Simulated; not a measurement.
# Geometry relaxation of LaTl

- system: LaTl (Pm-3m, 2 atoms in the cell)
- method: DFT PBE, scalar-relativistic, plane waves, PAW, no spin polarisation

The structure was built on a prototype by a generator; it need not be a known phase. Figures and captions count atoms from 1; the log counts them from 0 in places.

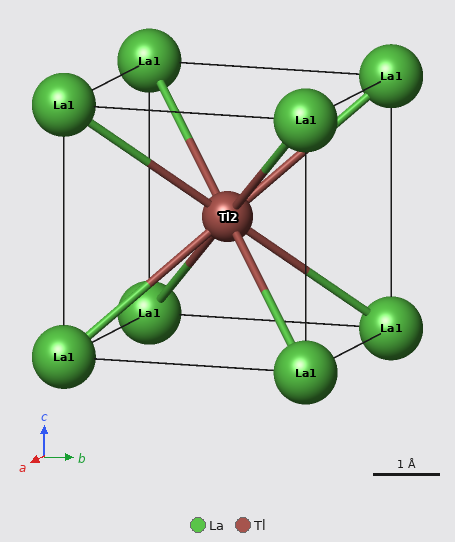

Figure 1. The structure as given in the input (ball-and-stick view of the cell of the calculation, seen slightly off an axis; atoms are numbered from 1 in the order of the input).

### Input file
```yaml
crystal:
  lattice:
    - [3.9359980666, 0.0, 0.0]
    - [0.0, 3.9359980666, 0.0]
    - [0.0, 0.0, 3.9359980666]
  atoms:
    - { symbol: La, position: [0.0, 0.0, 0.0] }
    - { symbol: Tl, position: [0.5, 0.5, 0.5] }
basis:
  ecutwfc: 420
kpoints:
  mp_grid: { grid: [10, 10, 10] }
hamiltonian:
  xc: pbe
scf:
  occupations: { method: gaussian, width: 0.1 }
output:
  forces: true
  stress: true
  eigenvalues: true
  write_density: true
  write_potential: true
  elf: true
  volumetric_format: npy
relax:
  adjacent_minimum: "off"
  f_tol: 0.005
  max_steps: 80
  cell: { stress_tol: 0.05 }
```

Machine: 4 threads of Arm Neoverse V2, 24 GiB of memory available, shared host.

Launched with:
```bash
dft run input.yaml --threads 4 --pin off --max-ram 10240MiB --backend cpu --events-out ev --progress --plain --runs-dir out
```

### Log
```
Engine: dft, aarch64-unknown-linux-gnu
Pseudopotentials: kind: paw
Pseudopotential: La, paw, valence charge 11, recommended cutoff 420 eV (normal), La.paw
Pseudopotential: Tl, paw, valence charge 13, recommended cutoff 420 eV (normal), Tl.paw
Functional definition: PBE
  parameter kappa = 0.804
  parameter beta = 0.06672455060314922
  exchange = pbe_x(kappa = kappa, mu = beta*pi^2/3)
  correlation = pbe_c(beta = beta)
Crystal: 2 atoms, lattice volume = 60.977 Å³
Basis set: ecut = 420 eV, 1213 PW (Γ), exchange–correlation on 54×54×54 points (8 copies of the dense FFT grid, shifted against one another)
Bands: 16, of which v1, the nominal top of the filled ones, is band 12 counted from 1 (11 counted from 0)
Symmetry: 48 space group operations
Space group: Pm-3m (ITA 221), of the structure as read, at distance tolerance 3.9e-5 Å
k-points: 56 of 1000
Non-local potential: La, projectors of the file, l = 0: 3, l = 1: 2, l = 2: 2, l = 3: 3
Non-local potential: Tl, projectors of the file, l = 0: 2, l = 1: 2, l = 2: 2, l = 3: 1
PAW form: soft (Blöchl's): semilocal exchange-correlation on the pseudo side does not see the compensation charge
PAW one-centre angular grid: La, 590 points (default); XC on 64 Gauss nodes
PAW one-centre angular grid: Tl, 590 points (default); XC on 64 Gauss nodes
Initial density: superposition of atomic densities (neutral atoms: chi_scale 0, normalization atom), corrected by the library's trained network
Initial wavefunctions: pseudopotential atomic-orbital guess
Functional: x = pbe(κ = 0.804, μ = 0.2195149727645171), c = pbe(β = 0.06672455060314922)
SCF iter   1: F=—  HF=-17695.083188 eV  |F-HF|=—  |Δ(HF+E_count)|=         —  Δρ=1.71e-3  dr2=2.55e-3  ethr=1.77e-3  ⟨swp⟩=4.0  Hψ=3698  notcnv=0
preconditioner: auto → Kerker (q_TF=auto, 2.336 Å⁻¹)  [metal: Δε(μ)=0.062 eV  Ē_g=11.642 eV  σ=0.100 eV  W_gap=0.33  n_scr=18 (ndim 8)  ℏωp=22.3 eV  f_vac=0.000  D(μ)=1.52/eV (n_scr^D=6)]
SCF iter   2: F=—  HF=-17695.082361 eV  |F-HF|=—  |Δ(HF+E_count)|=   8.27e-4  Δρ=9.61e-4  dr2=7.82e-4  ethr=1.06e-5  ⟨swp⟩=2.1  Hψ=2234  notcnv=0
SCF iter   3: F=—  HF=-17695.082366 eV  |F-HF|=—  |Δ(HF+E_count)|=   5.01e-6  Δρ=2.55e-4  dr2=3.15e-5  ethr=3.26e-6  ⟨swp⟩=2.0  Hψ=1526  notcnv=0
SCF iter   4: F=—  HF=-17695.082411 eV  |F-HF|=—  |Δ(HF+E_count)|=   4.50e-5  Δρ=6.57e-5  dr2=3.14e-6  ethr=1.31e-7  ⟨swp⟩=2.1  Hψ=1196  notcnv=0
SCF iter   5: F=—  HF=-17695.082412 eV  |F-HF|=—  |Δ(HF+E_count)|=   1.05e-6  Δρ=1.75e-5  dr2=2.52e-7  ethr=1.31e-8  ⟨swp⟩=2.2  Hψ=1546  notcnv=0
SCF iter   6: F=-17695.082412 eV  HF=-17695.082413 eV  |F-HF|=1.84e-8  |Δ(HF+E_count)|=   3.19e-8  Δρ=4.67e-6  dr2=2.91e-8  ethr=4.17e-10  ⟨swp⟩=9.0  Hψ=6203  notcnv=0
SCF 1 converged in 6 iterations: F = -17695.082412 eV  dr2 = 2.91e-8
  greatest PAW one-centre occupation: 0.972 electrons in one spin orbital (limit 2), on the La atom at site 0 (counted from 0), in its partial waves of l = 0
relax step   1: F+E_penalty+E_count = -17695.08241249 eV  Δ(F+E_penalty+E_count) = +0.000e0 eV  max|allowed force component| = 6.031e-29 eV/Å  Δτ_max = 0.0000 Å  P = +2.284 GPa  Ω = 60.977 Å³  (6 SCF iters, dr2 threshold 1.00e-7 eV, accepted)
Crystal: 2 atoms, lattice volume = 64.432 Å³
Basis set: ecut = 420 eV, 1237 PW (Γ), exchange–correlation on 54×54×54 points (8 copies of the dense FFT grid, shifted against one another)
Initial density: handed on by an earlier stage of this run
Initial wavefunctions: those handed on with the density
iter 1 solved again at ethr=4.67e-5 eV; its pass at ethr=3.10e-3 eV (dr2=1.12e-2 eV) is discarded
SCF iter   1: F=—  HF=-17695.103442 eV  |F-HF|=—  |Δ(HF+E_count)|=         —  Δρ=2.69e-3  dr2=1.16e-2  ethr=4.67e-5  ⟨swp⟩=2.0  Hψ=7411  notcnv=0
preconditioner: auto → Kerker (q_TF=auto, 2.314 Å⁻¹)  [metal: Δε(μ)=0.029 eV  Ē_g=11.645 eV  σ=0.100 eV  W_gap=0.16  n_scr=18 (ndim 8)  ℏωp=21.7 eV  f_vac=0.000  D(μ)=1.54/eV (n_scr^D=6)]
SCF iter   2: F=—  HF=-17695.100543 eV  |F-HF|=—  |Δ(HF+E_count)|=   2.90e-3  Δρ=1.52e-3  dr2=3.63e-3  ethr=4.67e-5  ⟨swp⟩=2.5  Hψ=1269  notcnv=0
SCF iter   3: F=—  HF=-17695.099235 eV  |F-HF|=—  |Δ(HF+E_count)|=   1.31e-3  Δρ=2.97e-4  dr2=1.05e-4  ethr=1.51e-5  ⟨swp⟩=2.2  Hψ=1316  notcnv=0
SCF iter   4: F=—  HF=-17695.099247 eV  |F-HF|=—  |Δ(HF+E_count)|=   1.23e-5  Δρ=6.19e-5  dr2=1.49e-6  ethr=4.39e-7  ⟨swp⟩=2.8  Hψ=1348  notcnv=0
SCF iter   5: F=-17695.099248 eV  HF=-17695.099248 eV  |F-HF|=5.00e-8  |Δ(HF+E_count)|=   7.79e-7  Δρ=1.09e-5  dr2=5.34e-8  ethr=8.33e-10  ⟨swp⟩=11.1  Hψ=7525  notcnv=0
SCF 2 converged in 5 iterations: F = -17695.099248 eV  dr2 = 5.34e-8
relax step   2: F+E_penalty+E_count = -17695.09924780 eV  Δ(F+E_penalty+E_count) = -1.684e-2 eV  max|allowed force component| = 2.524e-29 eV/Å  Δτ_max = 0.0000 Å  P = -0.531 GPa  Ω = 64.432 Å³  energy of the carried Pulay correction = -5.517e-4 eV  (5 SCF iters, dr2 threshold 2.00e-7 eV, accepted)
Crystal: 2 atoms, lattice volume = 63.751 Å³
iter 1 solved again at ethr=1.42e-6 eV; its pass at ethr=3.10e-3 eV (dr2=3.41e-4 eV) is discarded
SCF iter   1: F=—  HF=-17695.100692 eV  |F-HF|=—  |Δ(HF+E_count)|=         —  Δρ=5.02e-4  dr2=3.94e-4  ethr=1.42e-6  ⟨swp⟩=2.1  Hψ=7081  notcnv=0
preconditioner: auto → Kerker (q_TF=auto, 2.318 Å⁻¹)  [metal: Δε(μ)=0.019 eV  Ē_g=11.582 eV  σ=0.100 eV  W_gap=0.10  n_scr=18 (ndim 8)  ℏωp=21.8 eV  f_vac=0.000  D(μ)=1.48/eV (n_scr^D=6)]
SCF iter   2: F=—  HF=-17695.100594 eV  |F-HF|=—  |Δ(HF+E_count)|=   9.81e-5  Δρ=2.83e-4  dr2=1.20e-4  ethr=1.42e-6  ⟨swp⟩=2.5  Hψ=1223  notcnv=0
SCF iter   3: F=—  HF=-17695.100582 eV  |F-HF|=—  |Δ(HF+E_count)|=   1.25e-5  Δρ=5.48e-5  dr2=4.06e-6  ethr=5.01e-7  ⟨swp⟩=2.3  Hψ=1327  notcnv=0
SCF iter   4: F=-17695.100580 eV  HF=-17695.100580 eV  |F-HF|=2.34e-8  |Δ(HF+E_count)|=   1.15e-6  Δρ=1.28e-5  dr2=6.11e-8  ethr=8.33e-10  ⟨swp⟩=8.7  Hψ=7154  notcnv=0
SCF 3 converged in 4 iterations: F = -17695.100580 eV  dr2 = 6.11e-8
relax step   3: F+E_penalty+E_count = -17695.10058038 eV  Δ(F+E_penalty+E_count) = -1.333e-3 eV  max|allowed force component| = 6.114e-30 eV/Å  Δτ_max = 0.0000 Å  P = -0.041 GPa  Ω = 63.751 Å³  energy of the carried Pulay correction = -4.454e-4 eV  (4 SCF iters, dr2 threshold 2.00e-7 eV, accepted)
Initial wavefunctions: pseudopotential atomic-orbital guess (no wavefunctions were taken with the density)
iter 1 solved again at ethr=7.97e-8 eV; its pass at ethr=3.10e-3 eV (dr2=1.91e-5 eV) is discarded
SCF iter   1: F=—  HF=-17695.100983 eV  |F-HF|=—  |Δ(HF+E_count)|=         —  Δρ=5.66e-5  dr2=3.87e-7  ethr=7.97e-8  ⟨swp⟩=3.0  Hψ=6604  notcnv=0
preconditioner: auto → Kerker (q_TF=auto, 2.318 Å⁻¹)  [metal: Δε(μ)=0.013 eV  Ē_g=11.597 eV  σ=0.100 eV  W_gap=0.07  n_scr=18 (ndim 8)  ℏωp=21.8 eV  f_vac=0.000  D(μ)=1.49/eV (n_scr^D=6)]
SCF iter   2: F=—  HF=-17695.101017 eV  |F-HF|=—  |Δ(HF+E_count)|=   3.45e-5  Δρ=2.94e-5  dr2=9.02e-8  ethr=1.61e-9  ⟨swp⟩=2.3  Hψ=1562  notcnv=0
SCF iter   3: F=—  HF=-17695.101017 eV  |F-HF|=—  |Δ(HF+E_count)|=   2.99e-7  Δρ=5.24e-6  dr2=5.38e-9  ethr=3.76e-10  ⟨swp⟩=2.0  Hψ=1263  notcnv=0
SCF iter   4: F=—  HF=-17695.101017 eV  |F-HF|=—  |Δ(HF+E_count)|=   6.69e-9  Δρ=5.80e-7  dr2=1.79e-10  ethr=2.24e-11  ⟨swp⟩=2.0  Hψ=1556  notcnv=0
SCF iter   5: F=-17695.101017 eV  HF=-17695.101017 eV  |F-HF|=7.28e-12  |Δ(HF+E_count)|=  1.27e-10  Δρ=1.51e-7  dr2=1.67e-11  ethr=1.00e-12  ⟨swp⟩=6.0  Hψ=4042  notcnv=0
SCF 4 converged in 5 iterations: F = -17695.101017 eV  dr2 = 1.67e-11
relax step   4: F+E_penalty+E_count = -17695.10101741 eV  Δ(F+E_penalty+E_count) = -4.370e-4 eV  max|allowed force component| = 3.616e-30 eV/Å  Δτ_max = 0.0000 Å  P = -0.043 GPa  Ω = 63.751 Å³  stress off target by 4.32e-2 GPa  SCF on the basis re-selected at this cell (its energy is not comparable with the rows above)  (5 SCF iters)
```

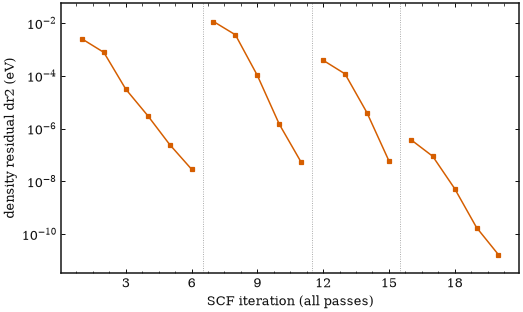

Figure 2. Convergence of the self-consistent field: density residual dr2 against the SCF iteration. The dotted lines part the SCF passes of the relaxation: geometry steps, rejected trials and re-solves on a re-selected basis. The passes take 6, 5, 4 and 5 iterations.

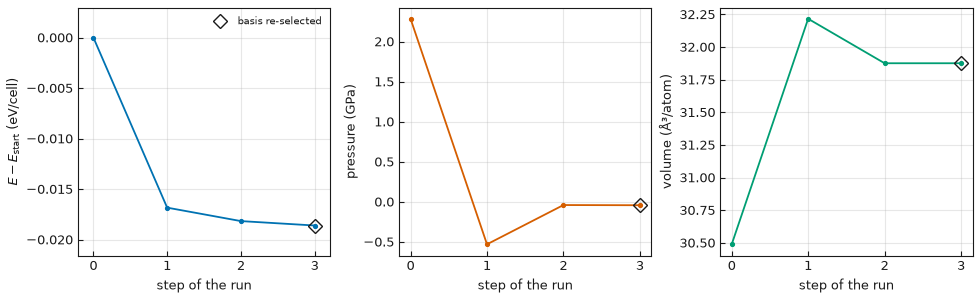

Figure 3. Progress of the relaxation, step by step (the first geometry is step 0 here and step 1 in the log).

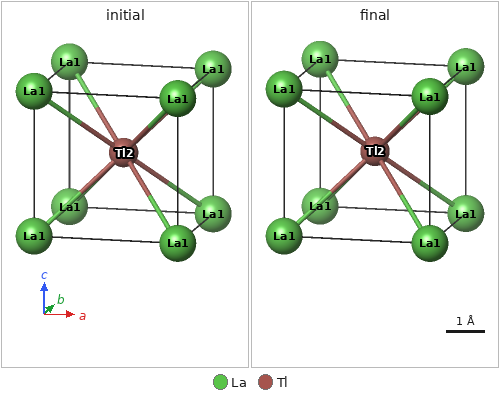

Figure 4. Before (left) and after (right) the relaxation, at one scale (ball-and-stick view of the cell of the calculation, seen slightly off an axis). The energy falls by 18.2 meV per cell of the calculation in 2 geometry steps. All forces vanish by symmetry, so only the cell relaxes. The pressure goes from 2.28 to −0.04 GPa. The atoms keep their places relative to the cell (all moves are under 0.005 Å). The volume changes by +4.5 %, with a = b = c 3.936 → 3.995 Å (+1.5 %). Among the contacts that change: La1–Tl2 3.409 → 3.460 Å. The space group stays Pm-3m (No. 221). A last SCF at the same geometry on a re-selected plane-wave basis shifts the energy by −0.4 meV per cell of the calculation. (Atoms are counted from 1 in the order of the input.)

```
basis re-selected at this cell: Δ(F+E_penalty+E_count) = -4.370e-4 eV, ΔP = -0.002 GPa vs the last step (what re-selecting the basis moved, of the pressure what is left beyond the Pulay correction that the steps carried, after the strain that the cell walked since its last selection, with what the two solves' SCF thresholds leave and, on support functions, any second-order correction that the steps lacked; it is no measure of the basis error at this ecutwfc). This SCF's stress stands 4.32e-2 GPa from its target on what of the cell is left free (relax.cell.stress_tol is 5.00e-2 GPa) and its largest allowed force component is 3.62e-30 eV/Å (relax.f_tol is 5.00e-3 eV/Å): within both
SCF converged after 5 iterations
Free energy (F): -17695.101017 eV
Harris-Foulkes:  -17695.101017 eV  (|F-HF|=7.28e-12)
Internal energy: -17695.093590 eV  (E = F + TS)
E sigma→0 (E₀):  -17695.097304 eV
Entropy (-TS):   -0.007427 eV (-3.714 meV/atom)
Fermi energy:    11.200387 eV
--- Per-component energies (eV) ---
  E_band       = -27.429726
  E_kinetic    = 526.299831
  E_local      = -1233.203608  (includes V_loc(G=0)·N_el)
  E_nonlocal   = 411.724228
  E_hartree    = 447.750683
  E_xc         = -369.300883
  E_vxc        = -289.009416  (∫ρ·V_xc dr)
  E_paw        = -15582.038094  (= ΣΔE_a)
  E_vpaw       = -338.742260  (= ΣTr[D̂ρ^β])
  E_aug_tail   = 0.000034  (compensation charges beyond the density's cutoff)
  E_ewald      = -1896.325780
  E_smearing   = -0.007427  (= −TS)
  E_closure    = 0.000000  (closes the sum)
  Σ components = -17695.101017   (vs F -17695.101017, Δ=0.00e0)
--- Forces (eV/Å), atoms counted from 1 ---
  atom   1  La     0.00000000    -0.00000000     0.00000000
  atom   2  Tl    -0.00000000     0.00000000    -0.00000000
  max |Σ_I F_I| component: 5.39e-30 eV/Å
--- Stress (GPa, compression-positive) ---
       -0.043209       0.000000       0.000000
        0.000000      -0.043209       0.000000
        0.000000       0.000000      -0.043209
  P = ⅓ Tr σ = -0.0432 GPa (-0.432 kbar)
--- Band table (eV; the first three rows and the last of 56) ---
  k-point 0: bands = ["-21.8872", "-5.3871", "-5.3871", "-5.3871", "-0.1733", "-0.1733", "-0.0500", "-0.0500", "-0.0500", "3.3631", "10.9400", "10.9400", "12.4759", "12.4759", "12.4759", "12.7130"]
  k-point 1: bands = ["-21.8841", "-5.4393", "-5.3847", "-5.3847", "-0.1710", "-0.1543", "-0.0493", "-0.0493", "-0.0490", "3.4860", "10.9136", "10.9604", "12.3541", "12.4478", "12.4478", "12.7016"]
  k-point 2: bands = ["-21.8760", "-5.5720", "-5.3784", "-5.3784", "-0.1651", "-0.1047", "-0.0473", "-0.0473", "-0.0463", "3.8323", "10.4739", "11.0166", "12.2779", "12.3327", "12.3327", "12.6691"]
  k-point 55: bands = ["-21.7942", "-5.7511", "-5.7511", "-5.7511", "-0.0439", "-0.0439", "-0.0439", "0.1154", "0.1154", "6.4902", "8.8938", "8.8938", "8.8938", "12.7316", "12.7316", "12.7316"]
--- Relaxed structure (3 steps of the walk, 3 accepted, 1 SCFs on fresh bases) ---
  F+E_penalty+E_count = -17695.10101741 eV   max|allowed force component| = 3.616e-30 eV/Å   (the final SCF, on the basis selected at the relaxed cell)
  cell:  # Å, volume = 63.7506 Å³
    - [3.994797337981673, -7.864213939581212e-34, 0.0]
    - [-7.864213939581212e-34, 3.994797337981673, 0.0]
    - [5.135813185032629e-34, 0.0, 3.994797337981673]
  atoms:
    - { symbol: La, position: [-3.7717777643385197e-35, 6.116396374696823e-36, 1.0193993957679695e-36] }
    - { symbol: Tl, position: [0.5, 0.5, 0.5] }
```

### Trajectory as extended XYZ (Å, eV, eV/Å), 4 frames, from step=1 to step=4
```
2
Lattice="3.9360 0.0000 0.0000 0.0000 3.9360 0.0000 0.0000 0.0000 3.9360" Properties=species:S:1:pos:R:3:forces:R:3 step=1 energy=-17695.08241 pressure_GPa=2.28
La    0.0000    0.0000    0.0000    0.0000   0.0000   0.0000
Tl    1.9680    1.9680    1.9680    0.0000   0.0000   0.0000
2
Lattice="4.0090 0.0000 0.0000 0.0000 4.0090 0.0000 0.0000 0.0000 4.0090" Properties=species:S:1:pos:R:3:forces:R:3 step=2 energy=-17695.09925 pressure_GPa=-0.53
La    0.0000    0.0000    0.0000    0.0000   0.0000   0.0000
Tl    2.0045    2.0045    2.0045    0.0000   0.0000   0.0000
2
Lattice="3.9948 0.0000 0.0000 0.0000 3.9948 0.0000 0.0000 0.0000 3.9948" Properties=species:S:1:pos:R:3:forces:R:3 step=3 energy=-17695.10058 pressure_GPa=-0.04
La    0.0000    0.0000    0.0000    0.0000   0.0000   0.0000
Tl    1.9974    1.9974    1.9974    0.0000   0.0000   0.0000
2
Lattice="3.9948 0.0000 0.0000 0.0000 3.9948 0.0000 0.0000 0.0000 3.9948" Properties=species:S:1:pos:R:3:forces:R:3 step=4 energy=-17695.10102 pressure_GPa=-0.04
La    0.0000    0.0000    0.0000    0.0000   0.0000   0.0000
Tl    1.9974    1.9974    1.9974    0.0000   0.0000   0.0000
```

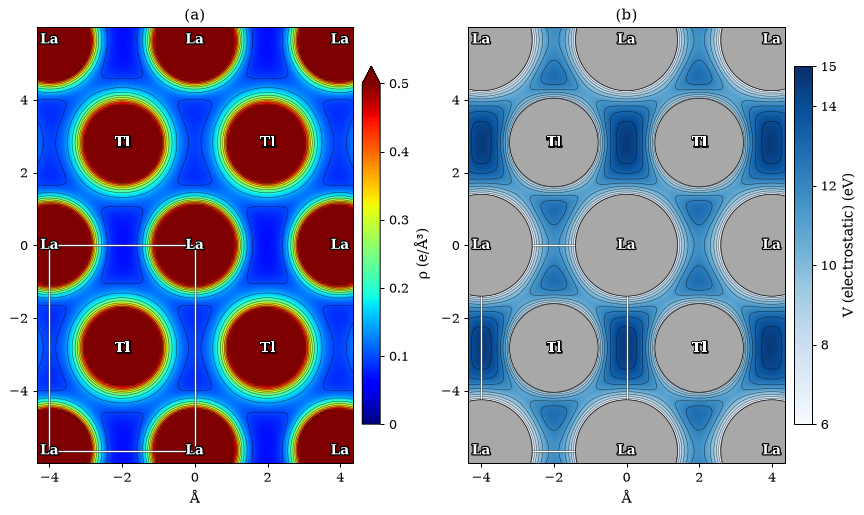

Figure 5. (a) valence charge density (pseudo); (b) electrostatic potential (local pseudopotential plus Hartree) felt by an electron on the (101) plane of the conventional cell. Grey discs, where drawn, cover atomic cores. The section cuts through La and Tl sites. La–Tl (3.46 Å): the density is about 0.12 e/Å³ at the midpoint. Away from the nuclei the density in this plane falls to 0.07 e/Å³ at its lowest. Outside the cores the potential energy rises away from the atoms and is highest about 2.0 Å from the nearest atoms; outside the discs it spans about 8 eV, and its zero is arbitrary. In a PAW calculation such maps are meaningful between the atoms, not at the nuclei.

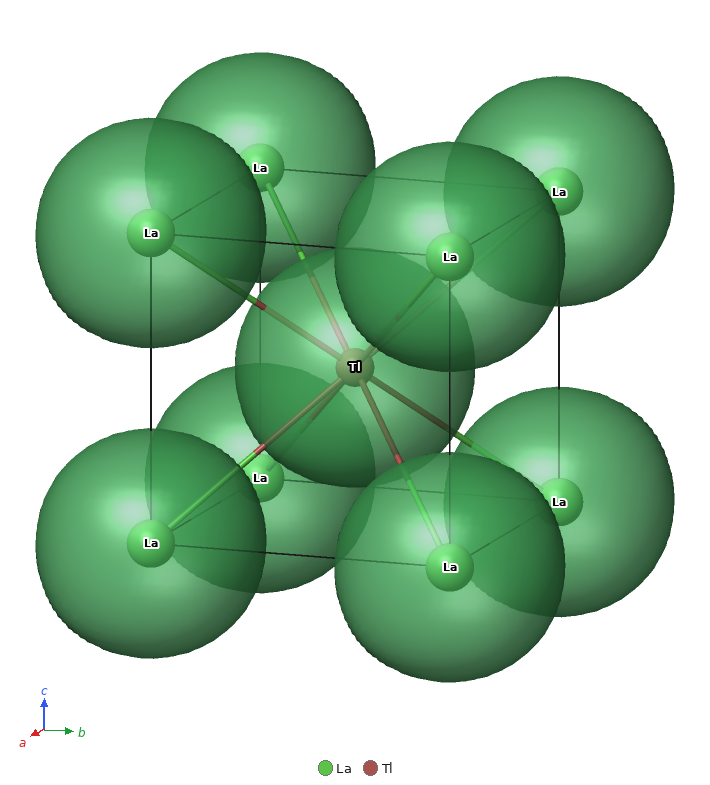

Figure 6. Isosurface of the valence electron density at 0.15 e/Å³ (green), seen slightly off an axis. Sticks mark near contacts. The outline is the cell set on symmetry axes. At this value the density breaks into separate islands; it holds about 85 % of the electrons treated as valence (semicore included). It is pinched off along the La–Tl (3.46 Å) contacts. On the grid the lowest density along these lines, outside the cores, is 0.12 e/Å³ (La–Tl, 3.46 Å).

### Key numbers

```json
{"quantity": "outcome", "value": "converged"}
{"quantity": "space group (tolerance 0.01 Å)", "value": "Pm-3m (221)"}
{"quantity": "electrons treated", "value": "24"}
{"quantity": "free energy", "value": "−17695.1010 eV"}
{"quantity": "Fermi energy", "value": "11.200 eV"}
{"quantity": "gap on the k-point mesh", "value": "none (metallic)"}
{"quantity": "pressure", "value": "−0.04 GPa"}
{"quantity": "final volume", "value": "63.75 Å³"}
{"quantity": "largest force (length of the vector) at the end", "value": "under 0.001 eV/Å"}
{"quantity": "final cell", "value": "a = 3.995 Å, b = 3.995 Å, c = 3.995 Å, α = 90.00°, β = 90.00°, γ = 90.00°"}
{"quantity": "wall time", "value": "3.9 s (CPU time 14 s)"}
{"quantity": "peak memory", "value": "0.41 GiB"}
```

### Remarks

Spin–orbit coupling is left out, which matters for Tl.
